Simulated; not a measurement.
Single-point calculation, with input and output: Ac₈O

System: Ac₈O (defect cell, 9 atoms in the cell).
Method: DFT PBEsol, scalar-relativistic, plane waves, PAW, no spin polarisation.

Figures and captions count atoms from 1; the log counts them from 0 in places.

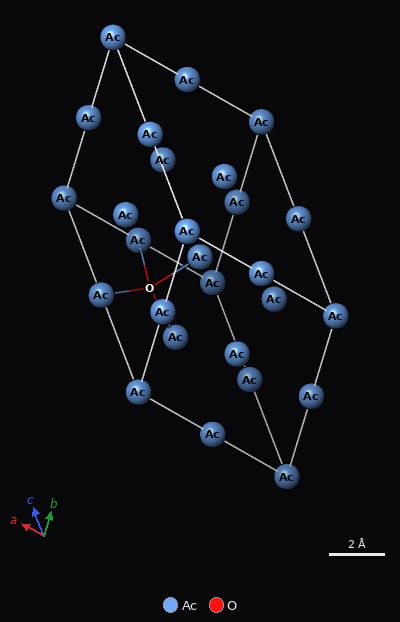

Fig. 1: The structure (ball-and-stick view of the cell of the calculation, seen at an oblique angle; bonded neighbours outside the cell are drawn too).

### Input file
```yaml
crystal:
  lattice:
    - [0.0, 5.5361096081, -5.5361096081]
    - [5.5361096081, 5.5361096081, 0.0]
    - [5.5361096081, 0.0, -5.5361096081]
  atoms:
    - { symbol: Ac, position: [0.5, 0.0, 0.5] }
    - { symbol: Ac, position: [0.5, 0.5, 0.5] }
    - { symbol: Ac, position: [0.0, 0.0, 0.5] }
    - { symbol: Ac, position: [0.0, 0.5, 0.5] }
    - { symbol: Ac, position: [0.5, 0.0, 0.0] }
    - { symbol: Ac, position: [0.5, 0.5, 0.0] }
    - { symbol: Ac, position: [0.0, 0.0, 0.0] }
    - { symbol: Ac, position: [0.0, 0.5, 0.0] }
    - { symbol: O, position: [-0.325, 0.125, 0.575] }
basis:
  ecutwfc: 600
  ecutrho_ratio: 5
kpoints:
  mp_grid: { grid: [6, 6, 6] }
hamiltonian:
  xc: pbesol
scf:
  occupations: { method: gaussian, width: 0.15 }
output:
  forces: true
  stress: true
  eigenvalues: true
  write_density: true
  write_potential: true
  elf: true
  volumetric_format: npy
```

Run on 4 threads of Arm Neoverse V2, 24 GiB of memory available, shared host.

Run as:
```bash
dft run input.yaml --threads 4 --pin off --max-ram 10240MiB --backend cpu --events-out ev --progress --plain --runs-dir out
```

### The program's output
```
Engine: dft, aarch64-unknown-linux-gnu
Pseudopotentials: kind: paw
Pseudopotential: Ac, paw, valence charge 21, recommended cutoff 590 eV (normal), Ac.paw
Pseudopotential: O, paw, valence charge 6, recommended cutoff 420 eV (normal), O.paw
Functional definition: PBEsol
  exchange = pbesol_x
  correlation = pbesol_c
Crystal: 9 atoms, lattice volume = 339.347 Å³
Basis set: ecut = 600 eV, 11311 PW (Γ), exchange–correlation on 144×144×144 points (8 copies of the dense FFT grid, shifted against one another)
Bands: 105, of which v1, the nominal top of the filled ones, is band 87 counted from 1 (86 counted from 0)
Symmetry: 2 space group operations
Space group: Cm (ITA 8), of the structure as read, at distance tolerance 7.0e-5 Å
k-points: 68 of 216 (time reversal used)
Non-local potential: Ac, projectors of the file, l = 0: 3, l = 1: 3, l = 2: 3, l = 3: 3
Non-local potential: O, projectors of the file, l = 0: 2, l = 1: 2, l = 2: 1
PAW form: soft (Blöchl's): semilocal exchange-correlation on the pseudo side does not see the compensation charge
PAW frozen core: Ac, regenerated for the run's functional, and the local potential with it (the file was generated under x = pbe(κ = 0.804, μ = 0.2195149727645171), c = pbe(β = 0.06672455060314922))
PAW frozen core: O, regenerated for the run's functional, and the local potential with it (the file was generated under x = pbe(κ = 0.804, μ = 0.2195149727645171), c = pbe(β = 0.06672455060314922))
PAW one-centre angular grid: Ac, 590 points (default); XC on 64 Gauss nodes
PAW one-centre angular grid: O, 110 points (default); XC on 64 Gauss nodes
Initial density: superposition of atomic densities (chi_scale 0.1, normalization cell, long waves kept (reshape's long-wave potential 0.13 eV rms))
Initial wavefunctions: pseudopotential atomic-orbital guess
Functional: x = pbesol(κ = 0.804, μ = 0.12345679012345678), c = pbesol(β = 0.046)
SCF iter   1: F=—  HF=-127442.277465 eV  |F-HF|=—  |Δ(HF+E_count)|=         —  Δρ=1.37e-1  dr2=1.48e2  ethr=3.10e-3  ⟨swp⟩=11.8  Hψ=32643  notcnv=0
preconditioner: auto → Kerker (q_TF=auto, 2.441 Å⁻¹)  [metal: Δε(μ)=0.006 eV  Ē_g=11.418 eV  σ=0.150 eV  W_gap=0.02  n_scr=64 (ndim 8)  ℏωp=17.8 eV  f_vac=0.000  D(μ)=13.54/eV (n_scr^D=112)]
SCF iter   2: F=—  HF=-127434.647057 eV  |F-HF|=—  |Δ(HF+E_count)|=    7.63e0  Δρ=6.72e-2  dr2=3.44e1  ethr=3.10e-3  ⟨swp⟩=3.3  Hψ=12653  notcnv=0  defer=495
SCF iter   3: F=—  HF=-127431.224804 eV  |F-HF|=—  |Δ(HF+E_count)|=    3.42e0  Δρ=2.45e-2  dr2=6.94e0  ethr=3.10e-3  ⟨swp⟩=3.6  Hψ=11946  notcnv=0  defer=494
SCF iter   4: F=—  HF=-127430.397013 eV  |F-HF|=—  |Δ(HF+E_count)|=   8.28e-1  Δρ=1.37e-2  dr2=2.23e0  ethr=3.10e-3  ⟨swp⟩=2.7  Hψ=9896  notcnv=0  defer=494
SCF iter   5: F=—  HF=-127430.125705 eV  |F-HF|=—  |Δ(HF+E_count)|=   2.71e-1  Δρ=9.38e-3  dr2=1.01e0  ethr=1.28e-3  ⟨swp⟩=2.0  Hψ=8183  notcnv=0  defer=505
SCF iter   6: F=—  HF=-127429.949205 eV  |F-HF|=—  |Δ(HF+E_count)|=   1.76e-1  Δρ=3.79e-3  dr2=1.39e-1  ethr=5.79e-4  ⟨swp⟩=2.1  Hψ=8150  notcnv=0  defer=506
SCF iter   7: F=—  HF=-127429.924685 eV  |F-HF|=—  |Δ(HF+E_count)|=   2.45e-2  Δρ=1.54e-3  dr2=2.95e-2  ethr=8.00e-5  ⟨swp⟩=2.1  Hψ=8593  notcnv=0  defer=504
SCF iter   8: F=—  HF=-127429.919885 eV  |F-HF|=—  |Δ(HF+E_count)|=   4.80e-3  Δρ=7.43e-4  dr2=4.54e-3  ethr=1.70e-5  ⟨swp⟩=2.0  Hψ=7980  notcnv=0  defer=504
SCF iter   9: F=—  HF=-127429.919109 eV  |F-HF|=—  |Δ(HF+E_count)|=   7.76e-4  Δρ=2.46e-4  dr2=5.20e-4  ethr=2.61e-6  ⟨swp⟩=2.0  Hψ=7708  notcnv=0  defer=504
SCF iter  10: F=—  HF=-127429.919022 eV  |F-HF|=—  |Δ(HF+E_count)|=   8.77e-5  Δρ=2.71e-5  dr2=4.26e-6  ethr=2.99e-7  ⟨swp⟩=3.0  Hψ=9521  notcnv=0  defer=504
SCF iter  11: F=—  HF=-127429.919396 eV  |F-HF|=—  |Δ(HF+E_count)|=   3.75e-4  Δρ=6.66e-6  dr2=1.90e-7  ethr=2.45e-9  ⟨swp⟩=3.0  Hψ=13603  notcnv=0  defer=504
SCF iter  12: F=-127429.919396 eV  HF=-127429.919396 eV  |F-HF|=8.70e-9  |Δ(HF+E_count)|=   2.05e-8  Δρ=1.67e-6  dr2=1.48e-8  ethr=5.75e-11  ⟨swp⟩=22.5  Hψ=65626  notcnv=0
SCF 1 converged in 12 iterations: F = -127429.919396 eV  dr2 = 1.48e-8
  greatest PAW one-centre occupation: 0.995 electrons in one spin orbital (limit 2), on the Ac atom at site 2 (counted from 0), in its partial waves of l = 2
```

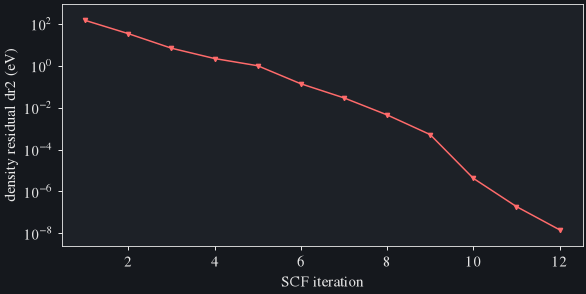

Fig. 2: Convergence of the self-consistent field: density residual dr2 against the SCF iteration. The residual falls at every step.

```
SCF converged after 12 iterations
Free energy (F): -127429.919396 eV
Harris-Foulkes:  -127429.919396 eV  (|F-HF|=8.70e-9)
Internal energy: -127429.747089 eV  (E = F + TS)
E sigma→0 (E₀):  -127429.833243 eV
Entropy (-TS):   -0.172307 eV (-19.145 meV/atom)
Fermi energy:    13.603281 eV
--- Per-component energies (eV) ---
  E_band       = -4971.796163
  E_kinetic    = 3355.757476
  E_local      = -27067.623319  (includes V_loc(G=0)·N_el)
  E_nonlocal   = 5122.896384
  E_hartree    = 9517.864165
  E_xc         = -4981.709442
  E_vxc        = -1882.718814  (∫ρ·V_xc dr)
  E_paw        = -91986.211250  (= ΣΔE_a)
  E_vpaw       = -3535.842458  (= ΣTr[D̂ρ^β])
  E_aug_tail   = 0.005122  (compensation charges beyond the density's cutoff)
  E_ewald      = -21392.663982
  E_core_change = 1.937759  (= ΣΔE_core)
  E_smearing   = -0.172307  (= −TS)
  E_closure    = 0.000000  (closes the sum)
  Σ components = -127429.919396   (vs F -127429.919396, Δ=0.00e0)
--- Forces (eV/Å), atoms counted from 1 ---
  atom   1  Ac     0.18643706     0.15934440    -0.18229484
  atom   2  Ac    -0.15934440    -0.18643706    -0.18229484
  atom   3  Ac    -1.21756532     1.21756532    -1.58432406
  atom   4  Ac    -0.01123513     0.01123513    -0.03331451
  atom   5  Ac    -0.46540991     0.46540991     0.40534211
  atom   6  Ac     0.05011124    -0.05011124     0.12691875
  atom   7  Ac    -0.10352784     0.00681027    -0.03024169
  atom   8  Ac    -0.00681027     0.10352784    -0.03024169
  atom   9  O      1.72735065    -1.72735065     1.51043088
  max |Σ_I F_I| component: 1.99e-5 eV/Å
--- Stress (GPa, compression-positive) ---
        1.897264      -0.480654       0.671862
       -0.480654       1.897264      -0.671862
        0.671862      -0.671862       2.300114
  P = ⅓ Tr σ = 2.0315 GPa (20.315 kbar)
--- Band table (eV; the first three rows and the last of 68) ---
  k-point 0: bands = ["-60.9877", "-60.9867", "-60.9840", "-60.9813", "-60.9800", "-60.9460", "-60.9459", "-60.9430", "-60.9430", "-60.9425", "-60.9423", "-60.9409", "-60.9408", "-60.9373", "-60.9372", "-60.9304", "-60.9294", "-60.9287", "-60.9242", "-60.9223", "-60.9218", "-60.9214", "-60.9201", "-60.9183", "-60.9166", "-60.8155", "-60.8155", "-60.8144", "-60.8144", "-60.8054", "-60.8052", "-60.8028", "-60.8026", "-60.7978", "-60.7976", "-60.3183", "-60.3180", "-60.3044", "-60.3040", "-60.2845", "-21.8609", "-21.7820", "-21.7402", "-21.7323", "-21.7155", "-21.6813", "-21.6514", "-21.3538", "-7.1743", "-2.4320", "-2.4053", "-2.3969", "-2.3508", "-2.2591", "-2.2577", "-1.7997", "-1.5386", "-1.5333", "-1.4043", "-1.3580", "-1.3433", "-1.2054", "-1.1250", "-1.1038", "-1.0492", "-1.0466", "-1.0201", "-0.9435", "-0.9336", "-0.8701", "-0.7609", "-0.7445", "-0.1707", "8.1595", "8.2924", "8.9118", "9.5077", "11.3849", "11.3875", "11.3878", "11.5949", "11.7530", "11.7632", "12.0018", "12.2278", "12.2800", "13.4087", "14.8839", "14.8943", "14.9355", "14.9689", "14.9812", "15.0639", "15.0996", "15.1138", "15.4501", "15.6146", "15.6804", "15.7090", "15.9802", "16.1750", "16.3049", "16.3207", "16.7210", "16.7368"]
  k-point 1: bands = ["-60.9877", "-60.9867", "-60.9840", "-60.9813", "-60.9800", "-60.9460", "-60.9459", "-60.9430", "-60.9430", "-60.9425", "-60.9423", "-60.9409", "-60.9408", "-60.9373", "-60.9372", "-60.9304", "-60.9294", "-60.9287", "-60.9242", "-60.9223", "-60.9218", "-60.9214", "-60.9201", "-60.9183", "-60.9166", "-60.8155", "-60.8155", "-60.8144", "-60.8144", "-60.8054", "-60.8052", "-60.8028", "-60.8026", "-60.7978", "-60.7976", "-60.3183", "-60.3180", "-60.3044", "-60.3040", "-60.2845", "-21.8555", "-21.7800", "-21.7392", "-21.7350", "-21.7175", "-21.6837", "-21.6525", "-21.3544", "-7.1699", "-2.3886", "-2.3640", "-2.3255", "-2.2991", "-2.2201", "-2.2161", "-1.7877", "-1.5683", "-1.5249", "-1.4275", "-1.3875", "-1.3257", "-1.2289", "-1.1718", "-1.1492", "-1.0997", "-1.0449", "-1.0383", "-1.0177", "-0.9593", "-0.9044", "-0.8557", "-0.7575", "-0.1194", "8.1810", "8.3070", "8.9238", "9.7429", "11.4369", "11.5803", "11.5822", "11.7515", "11.8895", "11.9496", "12.1101", "12.3661", "12.4016", "13.4611", "14.4486", "14.4715", "14.6450", "14.9977", "15.0240", "15.1322", "15.1332", "15.1669", "15.1926", "15.6274", "15.7316", "15.7985", "15.9872", "16.0867", "16.1358", "16.5408", "16.5419", "16.5515"]
  k-point 2: bands = ["-60.9877", "-60.9867", "-60.9840", "-60.9813", "-60.9800", "-60.9460", "-60.9459", "-60.9430", "-60.9430", "-60.9425", "-60.9423", "-60.9409", "-60.9408", "-60.9373", "-60.9372", "-60.9304", "-60.9294", "-60.9287", "-60.9242", "-60.9223", "-60.9218", "-60.9214", "-60.9201", "-60.9183", "-60.9166", "-60.8155", "-60.8155", "-60.8144", "-60.8144", "-60.8054", "-60.8052", "-60.8028", "-60.8026", "-60.7978", "-60.7976", "-60.3183", "-60.3180", "-60.3044", "-60.3040", "-60.2845", "-21.8435", "-21.7741", "-21.7458", "-21.7370", "-21.7196", "-21.6884", "-21.6548", "-21.3557", "-7.1612", "-2.2825", "-2.2572", "-2.2167", "-2.1536", "-2.1279", "-2.0737", "-1.7481", "-1.6266", "-1.5446", "-1.4541", "-1.4198", "-1.3583", "-1.2878", "-1.2852", "-1.2695", "-1.2436", "-1.2090", "-1.0872", "-1.0649", "-1.0137", "-0.9717", "-0.9187", "-0.7862", "-0.0360", "8.2256", "8.3352", "8.9450", "10.3401", "11.4169", "11.9945", "12.0048", "12.1016", "12.1886", "12.4181", "12.6311", "12.8271", "12.8302", "13.5379", "13.8447", "13.8859", "14.0941", "14.5595", "14.8519", "15.0948", "15.1165", "15.2375", "15.2624", "15.3209", "15.4640", "15.4815", "15.4873", "15.5150", "15.5935", "16.0930", "16.1754", "16.5476"]
  k-point 67: bands = ["-60.9877", "-60.9867", "-60.9840", "-60.9813", "-60.9800", "-60.9460", "-60.9459", "-60.9430", "-60.9430", "-60.9425", "-60.9423", "-60.9409", "-60.9408", "-60.9373", "-60.9372", "-60.9304", "-60.9294", "-60.9287", "-60.9242", "-60.9223", "-60.9218", "-60.9214", "-60.9201", "-60.9183", "-60.9166", "-60.8155", "-60.8155", "-60.8144", "-60.8144", "-60.8054", "-60.8052", "-60.8028", "-60.8026", "-60.7978", "-60.7976", "-60.3183", "-60.3180", "-60.3044", "-60.3040", "-60.2845", "-21.8187", "-21.7806", "-21.7547", "-21.7404", "-21.7155", "-21.6993", "-21.6513", "-21.3595", "-7.1268", "-2.2234", "-1.9848", "-1.9842", "-1.9501", "-1.9324", "-1.8686", "-1.7946", "-1.7330", "-1.6672", "-1.6570", "-1.6103", "-1.5629", "-1.5328", "-1.4861", "-1.4738", "-1.1784", "-1.1226", "-1.1200", "-1.1035", "-1.0875", "-1.0224", "-1.0150", "-0.8867", "0.3423", "8.1711", "8.5169", "8.7271", "11.5703", "11.6705", "12.6696", "12.6821", "12.8055", "12.8725", "12.8900", "12.9111", "13.3468", "13.3722", "13.8333", "13.8801", "13.9216", "13.9886", "14.0543", "14.0563", "14.0954", "14.1554", "14.1686", "14.2449", "14.4065", "14.7491", "15.0884", "15.3078", "15.4046", "15.8086", "15.8450", "15.9586", "16.0087"]
```

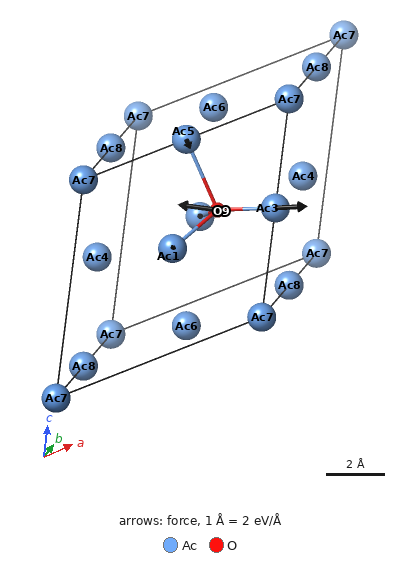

Fig. 3: Forces on the atoms as black arrows (ball-and-stick view of the cell of the calculation, seen slightly off an axis; atoms are numbered from 1 in the order of the input); the smallest are left out. The largest act on O9 (2.87 eV/Å); Ac3 (2.34 eV/Å). The geometry is not a stationary point of this energy.

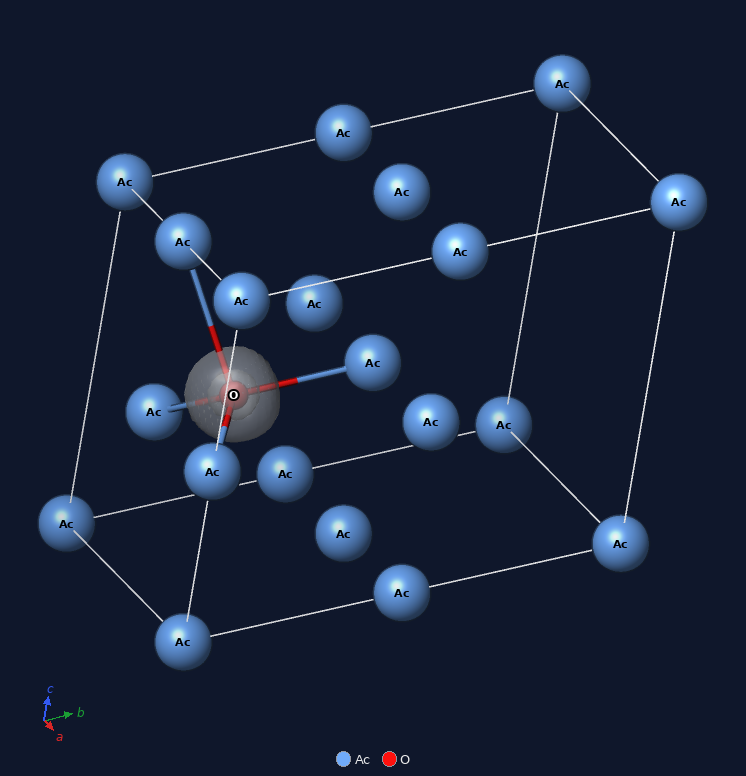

Fig. 4: Isosurface of the electron localisation function at 0.75 (grey), seen slightly off an axis. Core shells and regions of very low density are left out. Sticks mark near contacts. The outline is the calculation cell. Profiles from the grid: Ac–O (2.09 Å): the ELF peaks at about 0.80 in the valence shell of O, 0.5 Å from its nucleus, and drops to about 0.35 between the two atoms. Core electrons are frozen (PAW), so the fields are smoothed inside the atomic spheres.

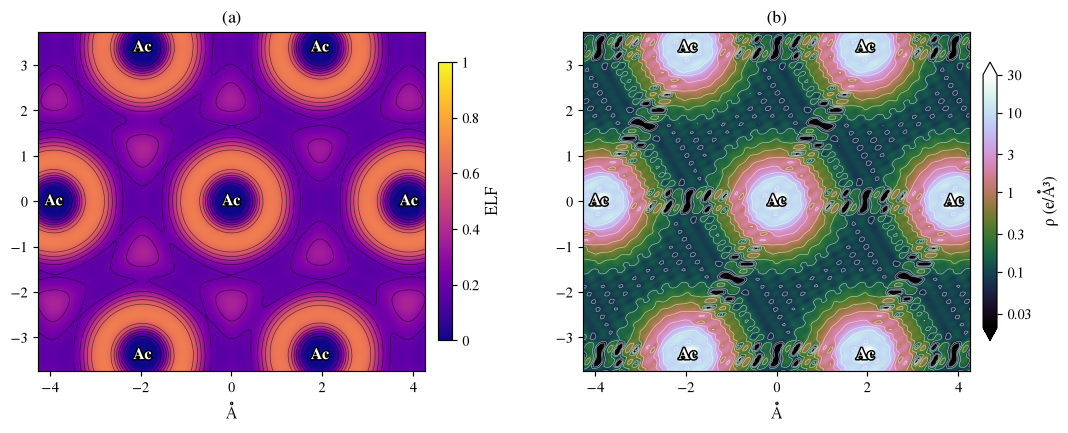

Fig. 5: (a) ELF; (b) valence electron density on the (001) plane of the calculation cell. The plane passes through Ac nuclei. The density dies away to nearly zero in the voids. The strong features right at Ac lie inside the PAW spheres (semicore, d or f shells) and say nothing about bonding.

### Results in brief

- outcome: converged
- electrons treated: 174
- free energy: −127429.9194 eV
- Fermi energy: 13.603 eV
- gap on the k-point mesh: none (metallic)
- pressure: 2.03 GPa
- largest force (length of the vector): 2.872 eV/Å
- wall time: 3.1 min (CPU time 12 min)
- peak memory: 3.6 GiB

Spin–orbit coupling is left out, which matters for Ac.
